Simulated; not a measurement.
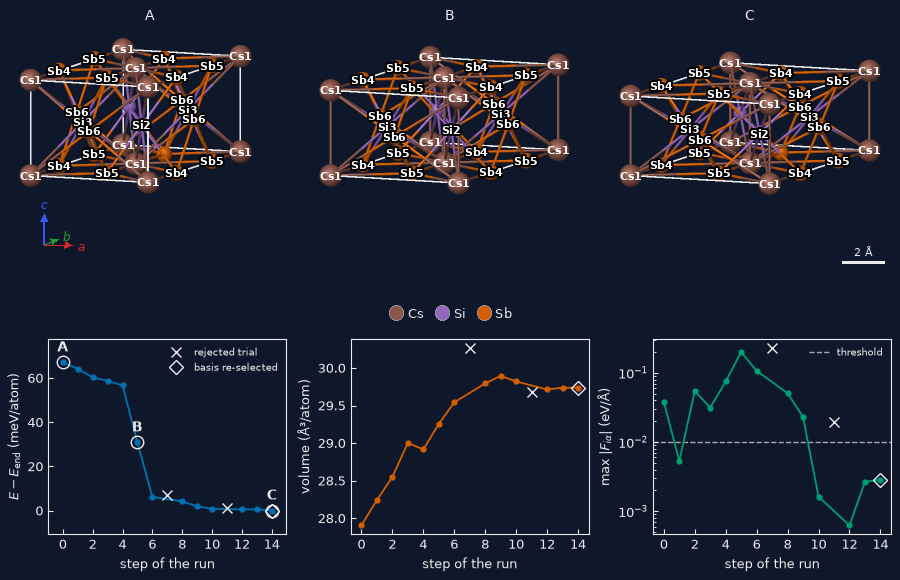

Frames of a relaxation of solid CsSi$_{2}$Sb$_{3}$ (built on the LaAl2Cu3-65 type type), marked on the history of the run. Style: ball-and-stick. Shown: the conventional cell (2 times the calculation's cell), slightly off an axis. Lengths and directions refer to the drawn axes.

Level of theory: DFT, r2SCAN+rVV10, plane waves, PAW.

Input file:
```yaml
crystal:
  lattice:
    - [3.0877489698, -5.7969631469, 0.0]
    - [3.0877489698, 5.7969631469, 0.0]
    - [0.0, 0.0, 4.6768741414]
  atoms:
    - { symbol: Cs, position: [0.0, 0.0, 0.0] }
    - { symbol: Si, position: [0.5, 0.0, 0.5] }
    - { symbol: Si, position: [0.0, 0.5, 0.5] }
    - { symbol: Sb, position: [0.6900713249, 0.3099286751, 0.0] }
    - { symbol: Sb, position: [0.3099286751, 0.6900713249, 0.0] }
    - { symbol: Sb, position: [0.5, 0.5, 0.5] }
kpoints:
  mp_grid: { grid: [4, 4, 6] }
hamiltonian:
  xc: r2scan
  dispersion: rvv10
scf:
  occupations: { method: fermi_dirac, width: 0.03 }
relax:
  f_tol: 0.01
  cell: {}
  max_steps: 120
```

Command:
```bash
dft run input.yaml --threads 2 --pin off --max-ram 2211MiB --backend cpu --events-out ev --progress --plain --runs-dir out
```

> Describe the path.

The largest moves relative to the cell, 0.006 Å, are those of Sb4 and Sb5. Sb4 goes along −b. Si and Cs stay in place. The volume changes by +6.6 %, with a 6.175 → 7.311 Å (+18.4 %), b 11.594 → 12.516 Å (+8.0 %), c 4.677 → 3.899 Å (−16.6 %). Some distances before and after: Cs1–Cs1 4.677 → 3.899 Å, Cs1–Sb4 3.793 → 4.365 Å, Si2–Si3 3.088 → 3.656 Å, Cs1–Sb4 (another image) 3.593 → 3.873 Å. The space group stays Cmmm (No. 65). After 11 accepted moves (14 points after the start) the energy has fallen by 67.0 meV per atom. Largest force component: 0.038 eV/Å at the start, 0.0028 eV/Å at the end. Pressure: 0.48 GPa at the start and 0.01 GPa at the end. The line search rejected the trial steps at points 7, 11 of the run, counted from 0. The SCF was repeated once at an unchanged geometry on a basis and grid sized afresh for the cell, which shifted the energy by 0.6 meV per atom at most. The run took 5.4 min on 2 threads of Arm Neoverse V1 (shared host), peak memory 1.2 GiB. Energy changes below include the shifts from bases selected anew. From step 0 to 5: Sb atoms move most (0.17 Å), volume +4.8 %, energy −36.2 meV per atom. From step 5 to 14: Sb atoms move most (0.17 Å), volume +1.6 %, energy −30.8 meV per atom.

```tsv
step	E − E(0), meV/atom	largest force component, eV/Å	pressure, GPa	volume, Å³/atom	note
0	0.00	0.0381	0.48	27.905	
1	-2.88	0.0053	0.07	28.242	
2	-6.75	0.0546	-0.05	28.550	
3	-8.32	0.0314	-0.43	29.003	
4	-10.37	0.0752	0.04	28.916	
5	-36.20	0.1999	0.28	29.255	
6	-60.80	0.1069	0.38	29.542	
7	-59.91	0.2317	-0.64	30.271	rejected
8	-62.80	0.0509	0.00	29.794	
9	-65.12	0.0230	-0.15	29.895	
10	-66.20	0.0016	-0.10	29.821	
11	-65.77	0.0198	0.05	29.685	rejected
12	-66.45	0.0006	0.03	29.714	
13	-66.45	0.0027	-0.01	29.737	
14	-67.03	0.0028	0.01	29.737	same geometry, new basis
```
